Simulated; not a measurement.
**Si$_{3}$H$_{6}$ClO$_{2}$F: molecular dynamics (part 1 of 4)**

Si$_{3}$H$_{6}$ClO$_{2}$F, computed with RKS B3LYP/STO-3G.

It belongs to a series of runs on one base structure; here: dynamics from the last frame of an earlier run.

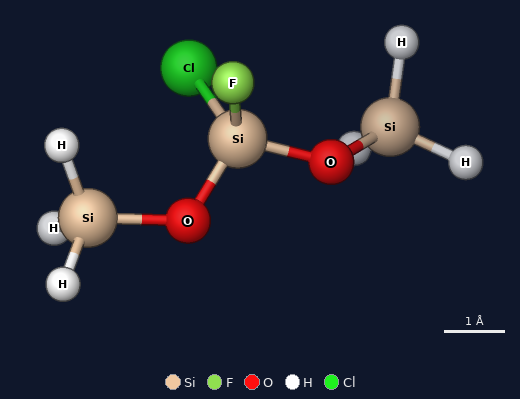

Fig. 1: The structure as given in the input (ball-and-stick view, seen at a tilt). Bond lengths as drawn: Cl–Si 2.14 Å, F–Si 1.63 Å, H–Si 1.43 to 1.45 Å and O–Si 1.64 to 1.71 Å.

### Input
```yaml
crystal:
  periodic: [false, false, false]
  atoms:
    - { symbol: Si, position_ang: [-0.031195, -0.087687, -0.171261] }
    - { symbol: F, position_ang: [0.231083, -0.142861, 1.436356] }
    - { symbol: O, position_ang: [1.418857, -0.037946, -0.943933] }
    - { symbol: Si, position_ang: [2.464704, -1.37993, -0.891679] }
    - { symbol: H, position_ang: [2.136632, -2.204349, -2.011639] }
    - { symbol: H, position_ang: [3.821187, -0.931434, -1.077741] }
    - { symbol: H, position_ang: [2.363759, -2.096731, 0.355546] }
    - { symbol: O, position_ang: [-0.857572, 1.298258, -0.518307] }
    - { symbol: Si, position_ang: [-2.498038, 1.414885, -0.983571] }
    - { symbol: H, position_ang: [-3.397801, 0.938766, 0.040857] }
    - { symbol: H, position_ang: [-2.758253, 2.808141, -1.143194] }
    - { symbol: H, position_ang: [-2.67158, 0.654573, -2.205642] }
    - { symbol: Cl, position_ang: [-1.166874, -1.846649, -0.594159] }
basis:
  gaussian: { orbitals: STO-3G }
hamiltonian:
  xc: b3lyp
md:
  timestep: 0.5
  n_steps: 100
  ensemble: nve
  temperature: 500.0
  initial_velocities: maxwell_boltzmann
  seed: 718331
```

Launched with:
```bash
dft run input.yaml --threads 1 --pin off --max-ram 2048MiB --backend cpu --events-out ev --progress --plain --runs-dir out
```

### The program's output
```
Engine: dft, aarch64-unknown-linux-gnu
Functional definition: B3LYP
  parameter a0 = 0.2
  parameter ax = 0.72
  parameter ac = 0.81
  exchange = (1 - a0 - ax)*slater_x + ax*b88_x + a0*exact_x
  correlation = (1 - ac)*vwn_rpa_c + ac*lyp_c
774 factors; integrals over basis functions are off by at most 9.3e-6 eV
mean field evaluation 1: about -42555.2779 eV, gradient 4.3e1 eV
mean field evaluation 2: about -42554.1058 eV, gradient 5.1e1 eV
mean field evaluation 4: about -42561.7371 eV, gradient 2.0e0 eV
mean field evaluation 8: about -42561.7346 eV, gradient 4.6e-2 eV
mean field -42561.73455846 eV, -1564.1148956436 hartree, gradient 2.4e-5 eV, S^2 0.000000; 0 other end points of the search recorded, 0 dependent functions left out
the calculation of the forces begins
reference -42561.73479090 eV, -1564.1149041857 hartree; 45, 45 occupied and 12, 12 virtual orbitals, 774 factors
md step     0: t =     0.00 fs  T =   500.0 K  F+E_penalty+E_count = -42561.73455846 eV  E_kin = 0.710930 eV  conserved = -42561.02362847 eV  (23 SCF iters)
these checks for a lower state are left out or cut short: starts, cluster_reference, orbital_swaps, neighbouring_geometries, increment
774 factors; integrals over basis functions are off by at most 9.3e-6 eV
mean field evaluation 16: about -42561.7410 eV, gradient 1.4e-3 eV
mean field -42561.72530796 eV, -1564.1145556941 hartree, gradient 9.3e-6 eV, S^2 0.000000; 0 other end points of the search recorded, 0 dependent functions left out
the calculation of the forces begins
reference -42561.72554020 eV, -1564.1145642285 hartree; 45, 45 occupied and 12, 12 virtual orbitals, 774 factors
md step     1: t =     0.50 fs  T =   493.6 K  F+E_penalty+E_count = -42561.72530796 eV  E_kin = 0.701859 eV  conserved = -42561.02344871 eV  (27 SCF iters)
[... from here on the SCF iterations and repeated set-up lines of each step are left out, up to the last step ...]
md step     2: t =     1.00 fs  T =   479.8 K  F+E_penalty+E_count = -42561.70533571 eV  E_kin = 0.682195 eV  conserved = -42561.02314110 eV  (27 SCF iters)
md step     3: t =     1.50 fs  T =   461.9 K  F+E_penalty+E_count = -42561.67954104 eV  E_kin = 0.656757 eV  conserved = -42561.02278391 eV  (27 SCF iters)
md step     4: t =     2.00 fs  T =   443.8 K  F+E_penalty+E_count = -42561.65355861 eV  E_kin = 0.631079 eV  conserved = -42561.02247996 eV  (27 SCF iters)
md step     5: t =     2.50 fs  T =   428.9 K  F+E_penalty+E_count = -42561.63216135 eV  E_kin = 0.609839 eV  conserved = -42561.02232261 eV  (27 SCF iters)
md step     6: t =     3.00 fs  T =   418.8 K  F+E_penalty+E_count = -42561.61782916 eV  E_kin = 0.595472 eV  conserved = -42561.02235699 eV  (27 SCF iters)
md step     7: t =     3.50 fs  T =   413.2 K  F+E_penalty+E_count = -42561.61005749 eV  E_kin = 0.587498 eV  conserved = -42561.02255934 eV  (27 SCF iters)
md step     8: t =     4.00 fs  T =   409.9 K  F+E_penalty+E_count = -42561.60571538 eV  E_kin = 0.582868 eV  conserved = -42561.02284733 eV  (26 SCF iters)
md step     9: t =     4.50 fs  T =   405.9 K  F+E_penalty+E_count = -42561.60030290 eV  E_kin = 0.577189 eV  conserved = -42561.02311437 eV  (27 SCF iters)
md step    10: t =     5.00 fs  T =   398.3 K  F+E_penalty+E_count = -42561.58958015 eV  E_kin = 0.566307 eV  conserved = -42561.02327359 eV  (27 SCF iters)
md step    11: t =     5.50 fs  T =   385.2 K  F+E_penalty+E_count = -42561.57093575 eV  E_kin = 0.547654 eV  conserved = -42561.02328142 eV  (27 SCF iters)
md step    12: t =     6.00 fs  T =   366.4 K  F+E_penalty+E_count = -42561.54409386 eV  E_kin = 0.520951 eV  conserved = -42561.02314288 eV  (27 SCF iters)
md step    13: t =     6.50 fs  T =   343.3 K  F+E_penalty+E_count = -42561.51107571 eV  E_kin = 0.488177 eV  conserved = -42561.02289892 eV  (27 SCF iters)
md step    14: t =     7.00 fs  T =   318.6 K  F+E_penalty+E_count = -42561.47559426 eV  E_kin = 0.452987 eV  conserved = -42561.02260729 eV  (21 SCF iters)
md step    15: t =     7.50 fs  T =   295.3 K  F+E_penalty+E_count = -42561.44216199 eV  E_kin = 0.419835 eV  conserved = -42561.02232721 eV  (21 SCF iters)
md step    16: t =     8.00 fs  T =   276.4 K  F+E_penalty+E_count = -42561.41515824 eV  E_kin = 0.393051 eV  conserved = -42561.02210736 eV  (21 SCF iters)
md step    17: t =     8.50 fs  T =   264.5 K  F+E_penalty+E_count = -42561.39803373 eV  E_kin = 0.376049 eV  conserved = -42561.02198429 eV  (20 SCF iters)
md step    18: t =     9.00 fs  T =   260.8 K  F+E_penalty+E_count = -42561.39273341 eV  E_kin = 0.370758 eV  conserved = -42561.02197510 eV  (24 SCF iters)
md step    19: t =     9.50 fs  T =   265.4 K  F+E_penalty+E_count = -42561.39940175 eV  E_kin = 0.377322 eV  conserved = -42561.02208020 eV  (21 SCF iters)
md step    20: t =    10.00 fs  T =   277.2 K  F+E_penalty+E_count = -42561.41637698 eV  E_kin = 0.394095 eV  conserved = -42561.02228160 eV  (20 SCF iters)
md step    21: t =    10.50 fs  T =   293.9 K  F+E_penalty+E_count = -42561.44048261 eV  E_kin = 0.417937 eV  conserved = -42561.02254537 eV  (21 SCF iters)
md step    22: t =    11.00 fs  T =   312.8 K  F+E_penalty+E_count = -42561.46758347 eV  E_kin = 0.444760 eV  conserved = -42561.02282391 eV  (27 SCF iters)
md step    23: t =    11.50 fs  T =   330.8 K  F+E_penalty+E_count = -42561.49334513 eV  E_kin = 0.470283 eV  conserved = -42561.02306247 eV  (27 SCF iters)
md step    24: t =    12.00 fs  T =   345.2 K  F+E_penalty+E_count = -42561.51409005 eV  E_kin = 0.490880 eV  conserved = -42561.02321055 eV  (27 SCF iters)
md step    25: t =    12.50 fs  T =   354.7 K  F+E_penalty+E_count = -42561.52759469 eV  E_kin = 0.504363 eV  conserved = -42561.02323184 eV  (27 SCF iters)
md step    26: t =    13.00 fs  T =   359.1 K  F+E_penalty+E_count = -42561.53364917 eV  E_kin = 0.510534 eV  conserved = -42561.02311548 eV  (27 SCF iters)
md step    27: t =    13.50 fs  T =   359.6 K  F+E_penalty+E_count = -42561.53419243 eV  E_kin = 0.511304 eV  conserved = -42561.02288799 eV  (27 SCF iters)
md step    28: t =    14.00 fs  T =   358.9 K  F+E_penalty+E_count = -42561.53287121 eV  E_kin = 0.510258 eV  conserved = -42561.02261332 eV  (27 SCF iters)
md step    29: t =    14.50 fs  T =   359.8 K  F+E_penalty+E_count = -42561.53401719 eV  E_kin = 0.511636 eV  conserved = -42561.02238163 eV  (27 SCF iters)
md step    30: t =    15.00 fs  T =   365.0 K  F+E_penalty+E_count = -42561.54124575 eV  E_kin = 0.518965 eV  conserved = -42561.02228035 eV  (27 SCF iters)
md step    31: t =    15.50 fs  T =   375.4 K  F+E_penalty+E_count = -42561.55611929 eV  E_kin = 0.533761 eV  conserved = -42561.02235850 eV  (27 SCF iters)
md step    32: t =    16.00 fs  T =   390.2 K  F+E_penalty+E_count = -42561.57740958 eV  E_kin = 0.554808 eV  conserved = -42561.02260207 eV  (27 SCF iters)
md step    33: t =    16.50 fs  T =   406.8 K  F+E_penalty+E_count = -42561.60131818 eV  E_kin = 0.578382 eV  conserved = -42561.02293666 eV  (27 SCF iters)
md step    34: t =    17.00 fs  T =   421.5 K  F+E_penalty+E_count = -42561.62261184 eV  E_kin = 0.599353 eV  conserved = -42561.02325863 eV  (27 SCF iters)
md step    35: t =    17.50 fs  T =   430.9 K  F+E_penalty+E_count = -42561.63621769 eV  E_kin = 0.612744 eV  conserved = -42561.02347377 eV  (27 SCF iters)
md step    36: t =    18.00 fs  T =   432.6 K  F+E_penalty+E_count = -42561.63867546 eV  E_kin = 0.615144 eV  conserved = -42561.02353161 eV  (27 SCF iters)
md step    37: t =    18.50 fs  T =   425.9 K  F+E_penalty+E_count = -42561.62896805 eV  E_kin = 0.605540 eV  conserved = -42561.02342855 eV  (24 SCF iters)
md step    38: t =    19.00 fs  T =   411.7 K  F+E_penalty+E_count = -42561.60860279 eV  E_kin = 0.585401 eV  conserved = -42561.02320139 eV  (27 SCF iters)
md step    39: t =    19.50 fs  T =   392.6 K  F+E_penalty+E_count = -42561.58106677 eV  E_kin = 0.558158 eV  conserved = -42561.02290837 eV  (27 SCF iters)
md step    40: t =    20.00 fs  T =   371.6 K  F+E_penalty+E_count = -42561.55093265 eV  E_kin = 0.528323 eV  conserved = -42561.02261013 eV  (27 SCF iters)
md step    41: t =    20.50 fs  T =   352.0 K  F+E_penalty+E_count = -42561.52288955 eV  E_kin = 0.500530 eV  conserved = -42561.02235990 eV  (27 SCF iters)
md step    42: t =    21.00 fs  T =   336.7 K  F+E_penalty+E_count = -42561.50088737 eV  E_kin = 0.478690 eV  conserved = -42561.02219747 eV  (27 SCF iters)
md step    43: t =    21.50 fs  T =   327.3 K  F+E_penalty+E_count = -42561.48750507 eV  E_kin = 0.465362 eV  conserved = -42561.02214354 eV  (21 SCF iters)
md step    44: t =    22.00 fs  T =   324.5 K  F+E_penalty+E_count = -42561.48360307 eV  E_kin = 0.461402 eV  conserved = -42561.02220144 eV  (21 SCF iters)
md step    45: t =    22.50 fs  T =   327.7 K  F+E_penalty+E_count = -42561.48826728 eV  E_kin = 0.465910 eV  conserved = -42561.02235694 eV  (21 SCF iters)
md step    46: t =    23.00 fs  T =   335.1 K  F+E_penalty+E_count = -42561.49904169 eV  E_kin = 0.476461 eV  conserved = -42561.02258040 eV  (26 SCF iters)
md step    47: t =    23.50 fs  T =   344.3 K  F+E_penalty+E_count = -42561.51241611 eV  E_kin = 0.489588 eV  conserved = -42561.02282816 eV  (26 SCF iters)
md step    48: t =    24.00 fs  T =   352.7 K  F+E_penalty+E_count = -42561.52452119 eV  E_kin = 0.501470 eV  conserved = -42561.02305143 eV  (27 SCF iters)
md step    49: t =    24.50 fs  T =   357.8 K  F+E_penalty+E_count = -42561.53192891 eV  E_kin = 0.508732 eV  conserved = -42561.02319722 eV  (27 SCF iters)
md step    50: t =    25.00 fs  T =   358.1 K  F+E_penalty+E_count = -42561.53246061 eV  E_kin = 0.509235 eV  conserved = -42561.02322537 eV  (27 SCF iters)
md step    51: t =    25.50 fs  T =   353.6 K  F+E_penalty+E_count = -42561.52581798 eV  E_kin = 0.502702 eV  conserved = -42561.02311599 eV  (27 SCF iters)
md step    52: t =    26.00 fs  T =   345.3 K  F+E_penalty+E_count = -42561.51386514 eV  E_kin = 0.490982 eV  conserved = -42561.02288300 eV  (27 SCF iters)
md step    53: t =    26.50 fs  T =   336.0 K  F+E_penalty+E_count = -42561.50037172 eV  E_kin = 0.477791 eV  conserved = -42561.02258114 eV  (27 SCF iters)
md step    54: t =    27.00 fs  T =   329.0 K  F+E_penalty+E_count = -42561.49012730 eV  E_kin = 0.467828 eV  conserved = -42561.02229947 eV  (26 SCF iters)
md step    55: t =    27.50 fs  T =   327.3 K  F+E_penalty+E_count = -42561.48754531 eV  E_kin = 0.465408 eV  conserved = -42561.02213694 eV  (27 SCF iters)
md step    56: t =    28.00 fs  T =   332.7 K  F+E_penalty+E_count = -42561.49514555 eV  E_kin = 0.472982 eV  conserved = -42561.02216308 eV  (23 SCF iters)
md step    57: t =    28.50 fs  T =   344.7 K  F+E_penalty+E_count = -42561.51249667 eV  E_kin = 0.490111 eV  conserved = -42561.02238581 eV  (27 SCF iters)
md step    58: t =    29.00 fs  T =   361.1 K  F+E_penalty+E_count = -42561.53610955 eV  E_kin = 0.513367 eV  conserved = -42561.02274237 eV  (26 SCF iters)
md step    59: t =    29.50 fs  T =   377.9 K  F+E_penalty+E_count = -42561.56039781 eV  E_kin = 0.537273 eV  conserved = -42561.02312475 eV  (27 SCF iters)
md step    60: t =    30.00 fs  T =   391.0 K  F+E_penalty+E_count = -42561.57933289 eV  E_kin = 0.555910 eV  conserved = -42561.02342322 eV  (27 SCF iters)
md step    61: t =    30.50 fs  T =   397.1 K  F+E_penalty+E_count = -42561.58814279 eV  E_kin = 0.564577 eV  conserved = -42561.02356531 eV  (27 SCF iters)
md step    62: t =    31.00 fs  T =   394.5 K  F+E_penalty+E_count = -42561.58446618 eV  E_kin = 0.560937 eV  conserved = -42561.02352883 eV  (26 SCF iters)
md step    63: t =    31.50 fs  T =   383.6 K  F+E_penalty+E_count = -42561.56870937 eV  E_kin = 0.545366 eV  conserved = -42561.02334359 eV  (27 SCF iters)
md step    64: t =    32.00 fs  T =   366.1 K  F+E_penalty+E_count = -42561.54364994 eV  E_kin = 0.520585 eV  conserved = -42561.02306532 eV  (27 SCF iters)
md step    65: t =    32.50 fs  T =   345.2 K  F+E_penalty+E_count = -42561.51358028 eV  E_kin = 0.490821 eV  conserved = -42561.02275919 eV  (27 SCF iters)
md step    66: t =    33.00 fs  T =   324.1 K  F+E_penalty+E_count = -42561.48327896 eV  E_kin = 0.460794 eV  conserved = -42561.02248515 eV  (27 SCF iters)
md step    67: t =    33.50 fs  T =   305.8 K  F+E_penalty+E_count = -42561.45705042 eV  E_kin = 0.434760 eV  conserved = -42561.02229030 eV  (27 SCF iters)
md step    68: t =    34.00 fs  T =   292.4 K  F+E_penalty+E_count = -42561.43797641 eV  E_kin = 0.415775 eV  conserved = -42561.02220161 eV  (21 SCF iters)
md step    69: t =    34.50 fs  T =   285.0 K  F+E_penalty+E_count = -42561.42746493 eV  E_kin = 0.405238 eV  conserved = -42561.02222737 eV  (21 SCF iters)
md step    70: t =    35.00 fs  T =   283.3 K  F+E_penalty+E_count = -42561.42511488 eV  E_kin = 0.402759 eV  conserved = -42561.02235582 eV  (21 SCF iters)
md step    71: t =    35.50 fs  T =   285.8 K  F+E_penalty+E_count = -42561.42890021 eV  E_kin = 0.406342 eV  conserved = -42561.02255833 eV  (27 SCF iters)
md step    72: t =    36.00 fs  T =   290.4 K  F+E_penalty+E_count = -42561.43563632 eV  E_kin = 0.412843 eV  conserved = -42561.02279293 eV  (27 SCF iters)
md step    73: t =    36.50 fs  T =   294.4 K  F+E_penalty+E_count = -42561.44166544 eV  E_kin = 0.418658 eV  conserved = -42561.02300745 eV  (27 SCF iters)
md step    74: t =    37.00 fs  T =   295.8 K  F+E_penalty+E_count = -42561.44367659 eV  E_kin = 0.420526 eV  conserved = -42561.02315098 eV  (24 SCF iters)
md step    75: t =    37.50 fs  T =   292.8 K  F+E_penalty+E_count = -42561.43952353 eV  E_kin = 0.416344 eV  conserved = -42561.02317998 eV  (27 SCF iters)
md step    76: t =    38.00 fs  T =   285.4 K  F+E_penalty+E_count = -42561.42889843 eV  E_kin = 0.405827 eV  conserved = -42561.02307093 eV  (27 SCF iters)
md step    77: t =    38.50 fs  T =   274.9 K  F+E_penalty+E_count = -42561.41367589 eV  E_kin = 0.390844 eV  conserved = -42561.02283174 eV  (27 SCF iters)
md step    78: t =    39.00 fs  T =   263.9 K  F+E_penalty+E_count = -42561.39775106 eV  E_kin = 0.375242 eV  conserved = -42561.02250876 eV  (21 SCF iters)
md step    79: t =    39.50 fs  T =   256.1 K  F+E_penalty+E_count = -42561.38626657 eV  E_kin = 0.364079 eV  conserved = -42561.02218772 eV  (21 SCF iters)
md step    80: t =    40.00 fs  T =   254.8 K  F+E_penalty+E_count = -42561.38427741 eV  E_kin = 0.362308 eV  conserved = -42561.02196929 eV  (20 SCF iters)
md step    81: t =    40.50 fs  T =   262.5 K  F+E_penalty+E_count = -42561.39518714 eV  E_kin = 0.373251 eV  conserved = -42561.02193630 eV  (21 SCF iters)
md step    82: t =    41.00 fs  T =   279.5 K  F+E_penalty+E_count = -42561.41948623 eV  E_kin = 0.397370 eV  conserved = -42561.02211614 eV  (21 SCF iters)
md step    83: t =    41.50 fs  T =   303.7 K  F+E_penalty+E_count = -42561.45434565 eV  E_kin = 0.431882 eV  conserved = -42561.02246410 eV  (21 SCF iters)
md step    84: t =    42.00 fs  T =   331.6 K  F+E_penalty+E_count = -42561.49430930 eV  E_kin = 0.471430 eV  conserved = -42561.02287881 eV  (27 SCF iters)
md step    85: t =    42.50 fs  T =   358.4 K  F+E_penalty+E_count = -42561.53284744 eV  E_kin = 0.509603 eV  conserved = -42561.02324406 eV  (27 SCF iters)
md step    86: t =    43.00 fs  T =   380.3 K  F+E_penalty+E_count = -42561.56415505 eV  E_kin = 0.540685 eV  conserved = -42561.02347033 eV  (27 SCF iters)
md step    87: t =    43.50 fs  T =   394.6 K  F+E_penalty+E_count = -42561.58454989 eV  E_kin = 0.561029 eV  conserved = -42561.02352109 eV  (27 SCF iters)
md step    88: t =    44.00 fs  T =   400.7 K  F+E_penalty+E_count = -42561.59308050 eV  E_kin = 0.569669 eV  conserved = -42561.02341152 eV  (27 SCF iters)
md step    89: t =    44.50 fs  T =   399.6 K  F+E_penalty+E_count = -42561.59132834 eV  E_kin = 0.568136 eV  conserved = -42561.02319194 eV  (27 SCF iters)
md step    90: t =    45.00 fs  T =   393.6 K  F+E_penalty+E_count = -42561.58264227 eV  E_kin = 0.559714 eV  conserved = -42561.02292844 eV  (26 SCF iters)
md step    91: t =    45.50 fs  T =   385.7 K  F+E_penalty+E_count = -42561.57112070 eV  E_kin = 0.548438 eV  conserved = -42561.02268294 eV  (27 SCF iters)
md step    92: t =    46.00 fs  T =   378.5 K  F+E_penalty+E_count = -42561.56062474 eV  E_kin = 0.538121 eV  conserved = -42561.02250386 eV  (26 SCF iters)
md step    93: t =    46.50 fs  T =   373.9 K  F+E_penalty+E_count = -42561.55399485 eV  E_kin = 0.531574 eV  conserved = -42561.02242064 eV  (27 SCF iters)
md step    94: t =    47.00 fs  T =   372.8 K  F+E_penalty+E_count = -42561.55256305 eV  E_kin = 0.530120 eV  conserved = -42561.02244341 eV  (24 SCF iters)
md step    95: t =    47.50 fs  T =   375.2 K  F+E_penalty+E_count = -42561.55598192 eV  E_kin = 0.533418 eV  conserved = -42561.02256358 eV  (27 SCF iters)
md step    96: t =    48.00 fs  T =   379.5 K  F+E_penalty+E_count = -42561.56235677 eV  E_kin = 0.539600 eV  conserved = -42561.02275645 eV  (27 SCF iters)
md step    97: t =    48.50 fs  T =   383.8 K  F+E_penalty+E_count = -42561.56864174 eV  E_kin = 0.545656 eV  conserved = -42561.02298619 eV  (27 SCF iters)
md step    98: t =    49.00 fs  T =   385.4 K  F+E_penalty+E_count = -42561.57123671 eV  E_kin = 0.548031 eV  conserved = -42561.02320602 eV  (27 SCF iters)
md step    99: t =    49.50 fs  T =   382.1 K  F+E_penalty+E_count = -42561.56672897 eV  E_kin = 0.543362 eV  conserved = -42561.02336693 eV  (27 SCF iters)
these checks for a lower state are left out or cut short: starts, cluster_reference, orbital_swaps, neighbouring_geometries, increment
774 factors; integrals over basis functions are off by at most 1.1e-5 eV
mean field evaluation 768: about -42561.5526 eV, gradient 8.8e-2 eV
mean field -42561.55268158 eV, -1564.1082117916 hartree, gradient 1.1e-5 eV, S^2 0.000000; 0 other end points of the search recorded, 0 dependent functions left out
the calculation of the forces begins
reference -42561.55291621 eV, -1564.1082204140 hartree; 45, 45 occupied and 12, 12 virtual orbitals, 774 factors
774 factors; integrals over basis functions are off by at most 1.1e-5 eV
mean field -42561.55268158 eV, -1564.1082117916 hartree, gradient 1.1e-5 eV, S^2 0.000000; 1 other end points of the search recorded, 0 dependent functions left out
the calculation of the forces begins
reference -42561.55291621 eV, -1564.1082204140 hartree; 45, 45 occupied and 12, 12 virtual orbitals, 774 factors
md step   100: t =    50.00 fs  T =   372.2 K  F+E_penalty+E_count = -42561.55268158 eV  E_kin = 0.529259 eV  conserved = -42561.02342306 eV  (24 SCF iters)
```

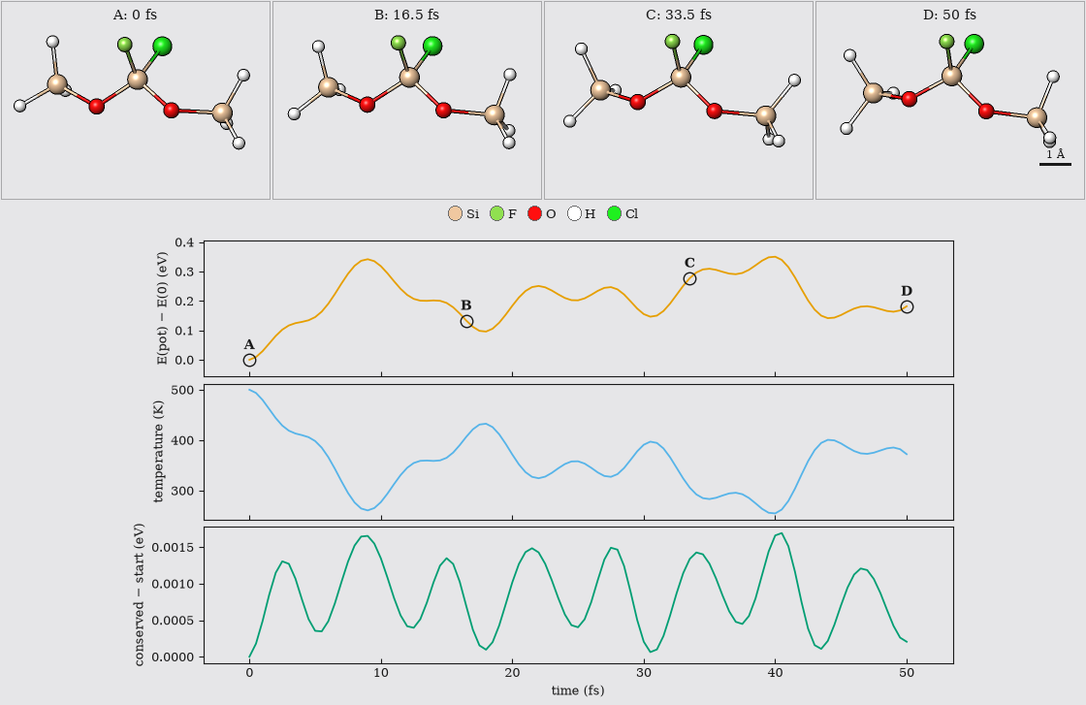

Fig. 2: Frames of the molecular dynamics (ball-and-stick, seen at a tilt) above the curves, on which the letters mark them. The trajectory kept here has 101 frames over 50 fs. The temperature starts at 500 K, ranges from 255 to 500 K and averages 340 K over the second half. The potential energy ends 0.182 eV above its first value. The conserved quantity stays within 0.0017 eV. After an unweighted best fit of the last frame on the first, the root-mean-square displacement is 0.42 Å.

Timing: the B3LYP/STO-3G dynamics run behind this (13 atoms in its input) took 8.6 min of wall time on one thread of Arm Neoverse V1, with a peak memory of 0.16 GiB. The host was shared, so the time is rough. The program was a development build.
